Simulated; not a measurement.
Molecular dynamics of AlN2H7O (part 1 of 3)

The run: molecular dynamics of AlN2H7O. Method and program: RKS B3LYP-D4/6-31G*.

It belongs to a series of runs on one base structure; here: dynamics from the highest image of the converged band. Figures and captions count atoms from 1; the log counts them from 0 in places.

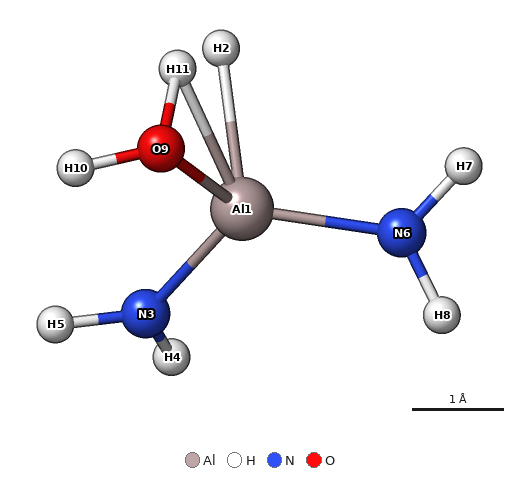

*The structure as given in the input (ball-and-stick view, seen at a tilt; atoms are numbered from 1 in the order of the input). Sticks mark near contacts.*

Bond lengths as drawn: Al–H 1.80 to 1.84 Å, Al–N 1.78 to 1.79 Å, Al–O 1.89 Å, H–N 1.01 Å and H–O 0.97 to 1.22 Å.

## Input
```yaml
crystal:
  periodic: [false, false, false]
  atoms:
    - { symbol: Al, position_ang: [-0.027926, 0.345746, -0.073663] }
    - { symbol: H, position_ang: [-0.220429, -0.234263, 1.620693] }
    - { symbol: "N", position_ang: [1.554715, 0.1848, -0.887524] }
    - { symbol: H, position_ang: [1.754727, -0.562563, -1.540523] }
    - { symbol: H, position_ang: [2.414939, 0.654386, -0.636645] }
    - { symbol: "N", position_ang: [-1.52823, -0.100232, -0.920963] }
    - { symbol: H, position_ang: [-2.384309, -0.375284, -0.457696] }
    - { symbol: H, position_ang: [-1.68992, 0.035812, -1.910395] }
    - { symbol: O, position_ang: [0.000486, 1.866035, 1.051005] }
    - { symbol: H, position_ang: [0.851366, 2.315291, 1.190972] }
    - { symbol: H, position_ang: [-0.093219, 0.83827, 1.702438] }
basis:
  gaussian: { orbitals: "6-31G*" }
hamiltonian:
  xc: b3lyp
  dispersion: d4
md:
  timestep: 0.5
  n_steps: 129
  ensemble: nve
  temperature: 300.0
  initial_velocities: maxwell_boltzmann
  seed: 4388
```

Launch command:
```bash
dft run input.yaml --threads 1 --pin off --max-ram 2048MiB --backend cpu --events-out ev --progress --plain --runs-dir out
```

## The program's output
```
Engine: dft, aarch64-unknown-linux-gnu
Functional definition: B3LYP
  parameter a0 = 0.2
  parameter ax = 0.72
  parameter ac = 0.81
  exchange = (1 - a0 - ax)*slater_x + ax*b88_x + a0*exact_x
  correlation = (1 - ac)*vwn_rpa_c + ac*lyp_c
864 factors; integrals over basis functions are off by at most 5.6e-4 eV
mean field evaluation 1: about -11723.2429 eV, gradient 9.2e1 eV
mean field evaluation 2: about -11695.8023 eV, gradient 1.4e2 eV
mean field evaluation 4: about -11739.2812 eV, gradient 3.7e0 eV
mean field evaluation 8: about -11739.3234 eV, gradient 1.8e-1 eV
mean field evaluation 16: about -11739.3235 eV, gradient 1.2e-5 eV
mean field -11739.32347687 eV, -431.4121805758 hartree, gradient 1.2e-5 eV, S^2 0.000000; 0 other end points of the search recorded, 0 dependent functions left out
the calculation of the forces begins
reference -11739.32373040 eV, -431.4121898930 hartree; 21, 21 occupied and 57, 57 virtual orbitals, 864 factors
md step     0: t =     0.00 fs  T =   300.0 K  F+E_penalty+E_count = -11739.60282946 eV  E_kin = 0.349002 eV  conserved = -11739.25382747 eV  (26 SCF iters)
these checks for a lower state are left out or cut short: starts, cluster_reference, orbital_swaps, neighbouring_geometries, increment
864 factors; integrals over basis functions are off by at most 5.7e-4 eV
mean field -11739.30980108 eV, -431.4116779996 hartree, gradient 8.7e-5 eV, S^2 0.000000; 0 other end points of the search recorded, 0 dependent functions left out
the calculation of the forces begins
reference -11739.31005495 eV, -431.4116873294 hartree; 21, 21 occupied and 57, 57 virtual orbitals, 864 factors
md step     1: t =     0.50 fs  T =   288.4 K  F+E_penalty+E_count = -11739.58890798 eV  E_kin = 0.335561 eV  conserved = -11739.25334728 eV  (25 SCF iters, 3 dispersion substeps)
[... from here on the SCF iterations and repeated set-up lines of each step are left out, up to the last step ...]
md step     2: t =     1.00 fs  T =   258.8 K  F+E_penalty+E_count = -11739.55349481 eV  E_kin = 0.301071 eV  conserved = -11739.25242361 eV  (25 SCF iters, 3 dispersion substeps)
md step     3: t =     1.50 fs  T =   222.8 K  F+E_penalty+E_count = -11739.51062727 eV  E_kin = 0.259176 eV  conserved = -11739.25145104 eV  (26 SCF iters, 3 dispersion substeps)
md step     4: t =     2.00 fs  T =   193.0 K  F+E_penalty+E_count = -11739.47531805 eV  E_kin = 0.224519 eV  conserved = -11739.25079901 eV  (25 SCF iters, 3 dispersion substeps)
md step     5: t =     2.50 fs  T =   178.0 K  F+E_penalty+E_count = -11739.45772774 eV  E_kin = 0.207048 eV  conserved = -11739.25068004 eV  (26 SCF iters, 3 dispersion substeps)
md step     6: t =     3.00 fs  T =   179.4 K  F+E_penalty+E_count = -11739.45978822 eV  E_kin = 0.208715 eV  conserved = -11739.25107371 eV  (26 SCF iters, 3 dispersion substeps)
md step     7: t =     3.50 fs  T =   192.3 K  F+E_penalty+E_count = -11739.47542596 eV  E_kin = 0.223652 eV  conserved = -11739.25177361 eV  (25 SCF iters, 3 dispersion substeps)
md step     8: t =     4.00 fs  T =   207.3 K  F+E_penalty+E_count = -11739.49372364 eV  E_kin = 0.241213 eV  conserved = -11739.25251076 eV  (25 SCF iters, 3 dispersion substeps)
md step     9: t =     4.50 fs  T =   215.1 K  F+E_penalty+E_count = -11739.50321804 eV  E_kin = 0.250182 eV  conserved = -11739.25303632 eV  (25 SCF iters, 3 dispersion substeps)
md step    10: t =     5.00 fs  T =   208.8 K  F+E_penalty+E_count = -11739.49600543 eV  E_kin = 0.242874 eV  conserved = -11739.25313144 eV  (25 SCF iters, 3 dispersion substeps)
md step    11: t =     5.50 fs  T =   187.9 K  F+E_penalty+E_count = -11739.47124858 eV  E_kin = 0.218605 eV  conserved = -11739.25264406 eV  (25 SCF iters, 3 dispersion substeps)
md step    12: t =     6.00 fs  T =   159.6 K  F+E_penalty+E_count = -11739.43729288 eV  E_kin = 0.185647 eV  conserved = -11739.25164579 eV  (25 SCF iters, 3 dispersion substeps)
md step    13: t =     6.50 fs  T =   137.1 K  F+E_penalty+E_count = -11739.41007092 eV  E_kin = 0.159474 eV  conserved = -11739.25059738 eV  (26 SCF iters, 3 dispersion substeps)
md step    14: t =     7.00 fs  T =   133.7 K  F+E_penalty+E_count = -11739.40577883 eV  E_kin = 0.155589 eV  conserved = -11739.25018962 eV  (26 SCF iters, 3 dispersion substeps)
md step    15: t =     7.50 fs  T =   154.6 K  F+E_penalty+E_count = -11739.43060925 eV  E_kin = 0.179827 eV  conserved = -11739.25078192 eV  (26 SCF iters, 3 dispersion substeps)
md step    16: t =     8.00 fs  T =   192.2 K  F+E_penalty+E_count = -11739.47559455 eV  E_kin = 0.223573 eV  conserved = -11739.25202174 eV  (24 SCF iters, 3 dispersion substeps)
md step    17: t =     8.50 fs  T =   230.9 K  F+E_penalty+E_count = -11739.52178681 eV  E_kin = 0.268631 eV  conserved = -11739.25315546 eV  (25 SCF iters, 3 dispersion substeps)
md step    18: t =     9.00 fs  T =   256.0 K  F+E_penalty+E_count = -11739.55147567 eV  E_kin = 0.297845 eV  conserved = -11739.25363032 eV  (25 SCF iters, 3 dispersion substeps)
md step    19: t =     9.50 fs  T =   260.9 K  F+E_penalty+E_count = -11739.55684306 eV  E_kin = 0.303496 eV  conserved = -11739.25334676 eV  (25 SCF iters, 3 dispersion substeps)
md step    20: t =    10.00 fs  T =   248.8 K  F+E_penalty+E_count = -11739.54193324 eV  E_kin = 0.289394 eV  conserved = -11739.25253877 eV  (27 SCF iters, 3 dispersion substeps)
md step    21: t =    10.50 fs  T =   230.1 K  F+E_penalty+E_count = -11739.51926859 eV  E_kin = 0.267690 eV  conserved = -11739.25157835 eV  (25 SCF iters, 3 dispersion substeps)
md step    22: t =    11.00 fs  T =   217.6 K  F+E_penalty+E_count = -11739.50401934 eV  E_kin = 0.253187 eV  conserved = -11739.25083274 eV  (25 SCF iters, 3 dispersion substeps)
md step    23: t =    11.50 fs  T =   221.4 K  F+E_penalty+E_count = -11739.50813200 eV  E_kin = 0.257583 eV  conserved = -11739.25054901 eV  (26 SCF iters, 3 dispersion substeps)
md step    24: t =    12.00 fs  T =   245.5 K  F+E_penalty+E_count = -11739.53632931 eV  E_kin = 0.285546 eV  conserved = -11739.25078319 eV  (26 SCF iters, 3 dispersion substeps)
md step    25: t =    12.50 fs  T =   286.8 K  F+E_penalty+E_count = -11739.58510830 eV  E_kin = 0.333689 eV  conserved = -11739.25141893 eV  (25 SCF iters, 3 dispersion substeps)
md step    26: t =    13.00 fs  T =   337.2 K  F+E_penalty+E_count = -11739.64452014 eV  E_kin = 0.392278 eV  conserved = -11739.25224165 eV  (25 SCF iters, 3 dispersion substeps)
md step    27: t =    13.50 fs  T =   385.7 K  F+E_penalty+E_count = -11739.70166348 eV  E_kin = 0.448676 eV  conserved = -11739.25298751 eV  (25 SCF iters, 3 dispersion substeps)
md step    28: t =    14.00 fs  T =   422.6 K  F+E_penalty+E_count = -11739.74503265 eV  E_kin = 0.491664 eV  conserved = -11739.25336847 eV  (25 SCF iters, 3 dispersion substeps)
md step    29: t =    14.50 fs  T =   443.5 K  F+E_penalty+E_count = -11739.76913010 eV  E_kin = 0.515989 eV  conserved = -11739.25314157 eV  (25 SCF iters, 3 dispersion substeps)
md step    30: t =    15.00 fs  T =   452.0 K  F+E_penalty+E_count = -11739.77808725 eV  E_kin = 0.525814 eV  conserved = -11739.25227304 eV  (25 SCF iters, 3 dispersion substeps)
md step    31: t =    15.50 fs  T =   459.6 K  F+E_penalty+E_count = -11739.78577001 eV  E_kin = 0.534648 eV  conserved = -11739.25112176 eV  (26 SCF iters, 3 dispersion substeps)
md step    32: t =    16.00 fs  T =   481.0 K  F+E_penalty+E_count = -11739.80994460 eV  E_kin = 0.559571 eV  conserved = -11739.25037318 eV  (26 SCF iters, 3 dispersion substeps)
md step    33: t =    16.50 fs  T =   525.5 K  F+E_penalty+E_count = -11739.86192437 eV  E_kin = 0.611360 eV  conserved = -11739.25056427 eV  (24 SCF iters, 3 dispersion substeps)
md step    34: t =    17.00 fs  T =   590.6 K  F+E_penalty+E_count = -11739.93871203 eV  E_kin = 0.687113 eV  conserved = -11739.25159866 eV  (25 SCF iters, 3 dispersion substeps)
md step    35: t =    17.50 fs  T =   663.3 K  F+E_penalty+E_count = -11740.02443065 eV  E_kin = 0.771586 eV  conserved = -11739.25284514 eV  (25 SCF iters, 3 dispersion substeps)
md step    36: t =    18.00 fs  T =   727.2 K  F+E_penalty+E_count = -11740.09968119 eV  E_kin = 0.846001 eV  conserved = -11739.25368016 eV  (25 SCF iters, 3 dispersion substeps)
md step    37: t =    18.50 fs  T =   771.3 K  F+E_penalty+E_count = -11740.15115071 eV  E_kin = 0.897319 eV  conserved = -11739.25383127 eV  (25 SCF iters, 3 dispersion substeps)
md step    38: t =    19.00 fs  T =   793.3 K  F+E_penalty+E_count = -11740.17619324 eV  E_kin = 0.922856 eV  conserved = -11739.25333676 eV  (25 SCF iters, 3 dispersion substeps)
md step    39: t =    19.50 fs  T =   799.5 K  F+E_penalty+E_count = -11740.18248680 eV  E_kin = 0.930075 eV  conserved = -11739.25241193 eV  (25 SCF iters, 3 dispersion substeps)
md step    40: t =    20.00 fs  T =   802.1 K  F+E_penalty+E_count = -11740.18457897 eV  E_kin = 0.933170 eV  conserved = -11739.25140878 eV  (25 SCF iters, 3 dispersion substeps)
md step    41: t =    20.50 fs  T =   814.3 K  F+E_penalty+E_count = -11740.19814309 eV  E_kin = 0.947365 eV  conserved = -11739.25077807 eV  (25 SCF iters, 3 dispersion substeps)
md step    42: t =    21.00 fs  T =   844.1 K  F+E_penalty+E_count = -11740.23288433 eV  E_kin = 0.982006 eV  conserved = -11739.25087830 eV  (26 SCF iters, 3 dispersion substeps)
md step    43: t =    21.50 fs  T =   890.1 K  F+E_penalty+E_count = -11740.28713836 eV  E_kin = 1.035438 eV  conserved = -11739.25169991 eV  (28 SCF iters, 3 dispersion substeps)
md step    44: t =    22.00 fs  T =   941.5 K  F+E_penalty+E_count = -11740.34812277 eV  E_kin = 1.095305 eV  conserved = -11739.25281820 eV  (28 SCF iters, 3 dispersion substeps)
md step    45: t =    22.50 fs  T =   984.0 K  F+E_penalty+E_count = -11740.39839647 eV  E_kin = 1.144704 eV  conserved = -11739.25369213 eV  (27 SCF iters, 3 dispersion substeps)
md step    46: t =    23.00 fs  T =  1005.9 K  F+E_penalty+E_count = -11740.42423323 eV  E_kin = 1.170254 eV  conserved = -11739.25397970 eV  (28 SCF iters, 3 dispersion substeps)
md step    47: t =    23.50 fs  T =  1003.7 K  F+E_penalty+E_count = -11740.42119598 eV  E_kin = 1.167602 eV  conserved = -11739.25359442 eV  (27 SCF iters, 3 dispersion substeps)
md step    48: t =    24.00 fs  T =   982.5 K  F+E_penalty+E_count = -11740.39565188 eV  E_kin = 1.143010 eV  conserved = -11739.25264160 eV  (28 SCF iters, 3 dispersion substeps)
md step    49: t =    24.50 fs  T =   955.4 K  F+E_penalty+E_count = -11740.36288556 eV  E_kin = 1.111438 eV  conserved = -11739.25144732 eV  (27 SCF iters, 3 dispersion substeps)
md step    50: t =    25.00 fs  T =   937.8 K  F+E_penalty+E_count = -11740.34160484 eV  E_kin = 1.091016 eV  conserved = -11739.25058930 eV  (28 SCF iters, 3 dispersion substeps)
md step    51: t =    25.50 fs  T =   940.7 K  F+E_penalty+E_count = -11740.34495474 eV  E_kin = 1.094317 eV  conserved = -11739.25063789 eV  (28 SCF iters, 3 dispersion substeps)
md step    52: t =    26.00 fs  T =   963.1 K  F+E_penalty+E_count = -11740.37211987 eV  E_kin = 1.120457 eV  conserved = -11739.25166304 eV  (28 SCF iters, 3 dispersion substeps)
md step    53: t =    26.50 fs  T =   992.3 K  F+E_penalty+E_count = -11740.40747495 eV  E_kin = 1.154410 eV  conserved = -11739.25306477 eV  (27 SCF iters, 3 dispersion substeps)
md step    54: t =    27.00 fs  T =  1010.5 K  F+E_penalty+E_count = -11740.42960080 eV  E_kin = 1.175607 eV  conserved = -11739.25399378 eV  (28 SCF iters, 3 dispersion substeps)
md step    55: t =    27.50 fs  T =  1005.9 K  F+E_penalty+E_count = -11740.42412561 eV  E_kin = 1.170194 eV  conserved = -11739.25393116 eV  (28 SCF iters, 3 dispersion substeps)
md step    56: t =    28.00 fs  T =   978.8 K  F+E_penalty+E_count = -11740.39171156 eV  E_kin = 1.138730 eV  conserved = -11739.25298178 eV  (29 SCF iters, 3 dispersion substeps)
md step    57: t =    28.50 fs  T =   941.1 K  F+E_penalty+E_count = -11740.34655441 eV  E_kin = 1.094780 eV  conserved = -11739.25177429 eV  (28 SCF iters, 3 dispersion substeps)
md step    58: t =    29.00 fs  T =   907.6 K  F+E_penalty+E_count = -11740.30691759 eV  E_kin = 1.055901 eV  conserved = -11739.25101659 eV  (28 SCF iters, 3 dispersion substeps)
md step    59: t =    29.50 fs  T =   888.4 K  F+E_penalty+E_count = -11740.28445884 eV  E_kin = 1.033461 eV  conserved = -11739.25099752 eV  (28 SCF iters, 3 dispersion substeps)
md step    60: t =    30.00 fs  T =   883.8 K  F+E_penalty+E_count = -11740.27966916 eV  E_kin = 1.028175 eV  conserved = -11739.25149415 eV  (27 SCF iters, 3 dispersion substeps)
md step    61: t =    30.50 fs  T =   887.8 K  F+E_penalty+E_count = -11740.28494695 eV  E_kin = 1.032856 eV  conserved = -11739.25209127 eV  (25 SCF iters, 3 dispersion substeps)
md step    62: t =    31.00 fs  T =   892.5 K  F+E_penalty+E_count = -11740.29081552 eV  E_kin = 1.038307 eV  conserved = -11739.25250895 eV  (28 SCF iters, 3 dispersion substeps)
md step    63: t =    31.50 fs  T =   892.0 K  F+E_penalty+E_count = -11740.29038347 eV  E_kin = 1.037695 eV  conserved = -11739.25268836 eV  (27 SCF iters, 3 dispersion substeps)
md step    64: t =    32.00 fs  T =   883.5 K  F+E_penalty+E_count = -11740.28053707 eV  E_kin = 1.027845 eV  conserved = -11739.25269199 eV  (28 SCF iters, 3 dispersion substeps)
md step    65: t =    32.50 fs  T =   867.0 K  F+E_penalty+E_count = -11740.26122119 eV  E_kin = 1.008656 eV  conserved = -11739.25256569 eV  (27 SCF iters, 3 dispersion substeps)
md step    66: t =    33.00 fs  T =   844.6 K  F+E_penalty+E_count = -11740.23480938 eV  E_kin = 0.982524 eV  conserved = -11739.25228512 eV  (28 SCF iters, 3 dispersion substeps)
md step    67: t =    33.50 fs  T =   820.5 K  F+E_penalty+E_count = -11740.20630375 eV  E_kin = 0.954472 eV  conserved = -11739.25183169 eV  (28 SCF iters, 3 dispersion substeps)
md step    68: t =    34.00 fs  T =   801.1 K  F+E_penalty+E_count = -11740.18326140 eV  E_kin = 0.931931 eV  conserved = -11739.25133015 eV  (28 SCF iters, 3 dispersion substeps)
md step    69: t =    34.50 fs  T =   793.1 K  F+E_penalty+E_count = -11740.17367428 eV  E_kin = 0.922622 eV  conserved = -11739.25105259 eV  (29 SCF iters, 3 dispersion substeps)
md step    70: t =    35.00 fs  T =   800.1 K  F+E_penalty+E_count = -11740.18194040 eV  E_kin = 0.930741 eV  conserved = -11739.25119926 eV  (28 SCF iters, 3 dispersion substeps)
md step    71: t =    35.50 fs  T =   820.3 K  F+E_penalty+E_count = -11740.20597207 eV  E_kin = 0.954264 eV  conserved = -11739.25170813 eV  (28 SCF iters, 3 dispersion substeps)
md step    72: t =    36.00 fs  T =   847.3 K  F+E_penalty+E_count = -11740.23800282 eV  E_kin = 0.985656 eV  conserved = -11739.25234699 eV  (28 SCF iters, 3 dispersion substeps)
md step    73: t =    36.50 fs  T =   872.6 K  F+E_penalty+E_count = -11740.26801556 eV  E_kin = 1.015149 eV  conserved = -11739.25286611 eV  (28 SCF iters, 3 dispersion substeps)
md step    74: t =    37.00 fs  T =   889.5 K  F+E_penalty+E_count = -11740.28774947 eV  E_kin = 1.034734 eV  conserved = -11739.25301558 eV  (27 SCF iters, 3 dispersion substeps)
md step    75: t =    37.50 fs  T =   895.7 K  F+E_penalty+E_count = -11740.29462127 eV  E_kin = 1.041962 eV  conserved = -11739.25265936 eV  (28 SCF iters, 3 dispersion substeps)
md step    76: t =    38.00 fs  T =   895.5 K  F+E_penalty+E_count = -11740.29371057 eV  E_kin = 1.041742 eV  conserved = -11739.25196846 eV  (28 SCF iters, 3 dispersion substeps)
md step    77: t =    38.50 fs  T =   897.3 K  F+E_penalty+E_count = -11740.29521767 eV  E_kin = 1.043870 eV  conserved = -11739.25134813 eV  (28 SCF iters, 3 dispersion substeps)
```

Time and hardware: the B3LYP-D4/6-31G* dynamics run behind this (11 atoms in its input) took 6.6 min of wall time on one thread of Arm Neoverse V2, with a peak memory of 0.15 GiB. The host was shared with other jobs. The program was a development build.
